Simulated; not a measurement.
# H-terminated Si(111) with 1 oxygen atom in back bonds of a 2×2 cell: bands and core levels, part 3 of 3

Aim: core-level components, unfolded bands and work function of H-terminated Si(111) with 1 oxygen atom in back bonds of a 2×2 cell.

DFT, PBE, plane-wave PAW, scalar-relativistic; PAW set soft_1.

So far, gap on the k-mesh (eV): step 2 (relaxation) 1.12.

**3. Layer-resolved bands, DOS and potential (continued)**

Maxima picked by a test of local sharpness, so broad peaks and shoulders can be missing; peaks within 0.45 eV of a curve's cut are left out. Valence peaks, by row:

```csv
photon energy (eV),binding energy (eV),height (% of the maximum within 13 eV),main shell,its share (%)
21.2,7.991,26.67,O 2p,45.17
21.2,4.691,100,O 2p,71.89
21.2,2.741,64.87,H 1s,45.37
150,20.09,50.24,O 2s,93.64
150,9.491,47.28,Si 3s,57.59
150,4.641,100,O 2p,67.23
150,2.591,87.71,Si 3p,69.55
1254,20.09,41.67,O 2s,91.66
1254,9.341,100,Si 3s,91.78
1254,6.391,79.64,Si 3s,79.32
1254,3.591,55,Si 3p,58.32
1254,2.541,63.32,Si 3p,72.78
1487,20.09,38.26,O 2s,91.29
1487,9.341,100,Si 3s,92.93
1487,6.391,78.24,Si 3s,81.87
1487,3.591,50.51,Si 3p,55
1487,2.541,56.77,Si 3p,70.24
9252,20.09,18.57,O 2s,86.27
9252,9.341,100,Si 3s,98.56
9252,6.441,71.55,Si 3s,96.09
9252,3.641,27.59,Si 3s,79.96
9252,2.591,23.29,Si 3s,66.54
```

From the valence-band maximum. The planar mean, electrostatic potential by z:

```csv
z (Å),"planar mean, electrostatic potential (eV)"
0,4.87
2,4.73
4,4.73
6,4.59
8,-3.62
10,0.0167
12,-9.88
14,-0.0296
16,-4.92
18,4.84
20,5.01
22,5.01
24,4.89
```

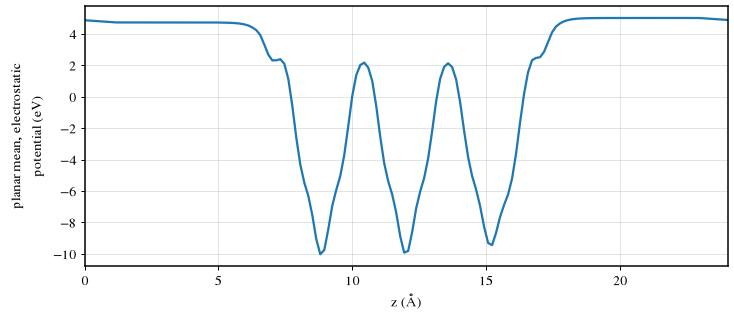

Planar mean, electrostatic potential, plotted against z.

The intensity has structure finer than the step of the table below, so its rows give means over 2 eV, whole bins alone (the curve runs from -21.9 to 1.38 eV). Peaks (eV: height): O K -4.6: 99.4; O K, E along x -4.6: 167; O K, E along y -9.8: 43.4, -5.3: 66.9; O K, E along z -4.8: 107; Si K-beta -2.2: 100.0.

Shapes are the site's partial DOS without matrix elements, which overweights lines from ligand s bands. The intensity by emission energy less the core level's binding energy, zero at the valence-band maximum; means over each step; 7 of 9 lines; values in % of the unpolarised maximum:

```csv
emission energy less the core level's binding energy (eV),O K,"O K, E along x","O K, E along y","O K, E along z",Si K-beta,"Si K-beta, E along x","Si K-beta, E along y"
-20,0.680,0.0771,0.387,1.58,0.874,0.291,1.64
-18,0.249,0.102,0.284,0.360,0.444,0.328,0.598
-16,0.268,0.142,0.423,0.237,0.490,0.472,0.523
-14,0.469,0.213,0.869,0.326,0.809,0.822,0.824
-12,1.81,0.380,4.24,0.794,2.55,2.66,2.63
-10,12.9,1.10,33.3,4.24,11.1,12.2,11.7
-8,16.0,3.85,33.9,10.2,16.1,17.2,16.7
-6,38.2,26.6,38.2,49.6,28.6,26.2,25.4
-4,53.8,84.3,19.1,58.0,57.2,53.9,51.1
-2,24.6,34.4,10.3,29.2,92.6,94.2,91.7
0,7.92,18.0,2.84,2.89,25.1,30.9,28.7
```

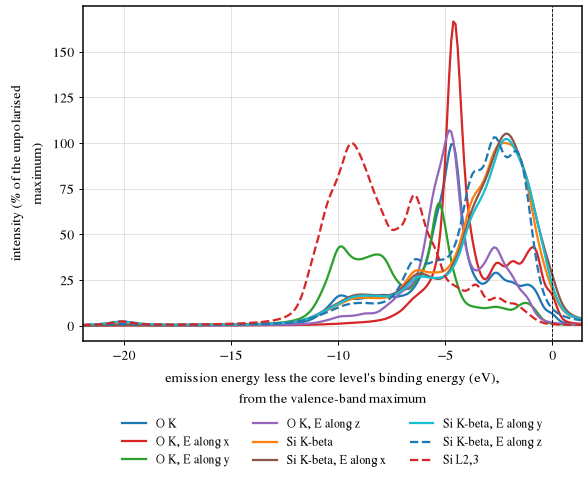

Intensity against emission energy less the core level's binding energy.

Window up to 4.7 eV. Shell moments, by row:

```csv
element,shell,occupied states an atom,centre of occupied part (eV),rms width of occupied part (eV),centre up to the window's top (eV),rms width up to the window's top (eV)
H,1s,1.029,-4.807,2.328,-2.735,4.138
O,2s,1.647,-18.41,4.637,-16.82,7.169
O,2p,5.068,-5.111,2.643,-4.717,3.125
Si,3s,1.191,-7.957,2.55,-5.219,5.272
Si,3p,2.712,-3.673,2.691,-1.289,4.015
```

The spectra weight each projected shell by its atomic cross section (Dirac–Hartree–Slater) and angular factor, for unpolarised light with the analyser at 60° from the beam. Broadening, on top of any smearing of the DOS itself: a Gaussian of 0.6 eV and a Lorentzian of 0.1 eV plus 0.05 times the binding energy (full widths), Fermi edge at 300 K. Each atom is damped by exp[−depth/(λ cos θ)], θ = 60° from the normal, λ from the universal curve. Curves are cut 10 eV under the photon energy, above any shell that the free atom's threshold puts out of reach, or at the lower edge of the window: 11.2 eV at 21.2 eV, 21.9 eV at 150 eV, 21.9 eV at 1253.6 eV, 21.9 eV at 1486.7 eV and 21.9 eV at 9251.7 eV. Dipole terms alone, which is rough above 3 keV; no background, satellites or final-state effects.

How the area divides among the shells (%):

```csv
shell,21.2 eV,150 eV,1253.6 eV,1486.7 eV,9251.7 eV
H 1s,33.6,1.4,0.1,0.1,0.0
O 2s,0.0,13.9,10.6,10.2,6.1
O 2p,47.0,27.9,2.4,1.9,0.2
Si 3s,5.6,19.9,61.3,64.8,88.2
Si 3p,13.9,36.9,25.5,23.0,5.5
```

Regions along c: top from 13.9 to 21.1 Å, middle from 10.3 to 13.9 Å, bottom from 3.0 to 10.3 Å.

The largest force component on a free atom is 0.019 eV/Å, so the atoms are at rest for these settings too.

**4. Outcome**

| Property | Result |
| --- | --- |
| ionisation potential | 5.01 eV (upper face; lower face 4.73 eV) |
| electron affinity (Kohn–Sham) | 3.90 eV (slab's lowest empty level against the upper vacuum) |

What this shows: The valence top of H-terminated Si(111) with 1 oxygen atom in back bonds of a 2×2 cell lies 5.01 eV (upper face; lower face 4.73 eV) below the vacuum and the lowest empty level 3.90 eV below the vacuum of the upper face. Only the strongest levels a point were stored, too few to count surface states. The upper face's value lies 0.28 eV above that of the hydrogen-covered lower face; the difference is the dipole step of the groups. A full set of core levels wasn't obtained in this session. At 21.2 eV the valence spectrum has its highest listed peaks within 10.8 eV at 2.7 eV (mixed, H 1s leading), 4.7 eV (O 2p) and 8.0 eV (mixed, O 2p leading). At 1486.7 eV the valence spectrum has its highest listed peaks within 13 eV at 2.5 eV (Si 3p), 3.6 eV (Si 3p), 6.4 eV (Si 3s) and 9.3 eV (Si 3s). The shell named is the one with most of the intensity, cross sections included, not always the one with most states there. In the main run, from 1486.7 eV towards hard X-rays the Si 3s share grows by 23 points, as its cross section falls more slowly with photon energy than those of the shells it gains on. The spectra rest on a 3×3×1 mesh, so closely spaced maxima can be ripples of the mesh. The slab's own atoms span 7.3 Å, so bulk bands appear as a few quantum-well levels, and states of the two faces can mix. The affinity uses the Kohn–Sham gap, which is too small, so the true affinity is lower and the true ionisation potential usually higher.

Wall times in the study that this comes from, which may hold more runs than are used here (PBE, Si24H8O, 33 atoms, k-mesh 3×3×1, cutoff 420 eV), all on 4 threads of AMD EPYC 9B45 (Zen 5), shared host:

| run | wall time |
| --- | --- |
| relaxation of atoms | 41 s |
| SCF, states at listed k-points and DOS | 77 s |

[Logs are printed without paths, hosts, clocks, repeated set-up lines and the standing remarks that a program may print on its own settings, such as how far it seeks lower states.]

[Hosts, paths, dates, database ids (printed as entryN), source tags and the programs' standing remarks are cut or masked in the printed files.]

[Maps of the electrostatic potential energy from the program leave out the sawtooth potential of an applied field or a dipole correction, so their vacuum need not be flat; work functions include it.]
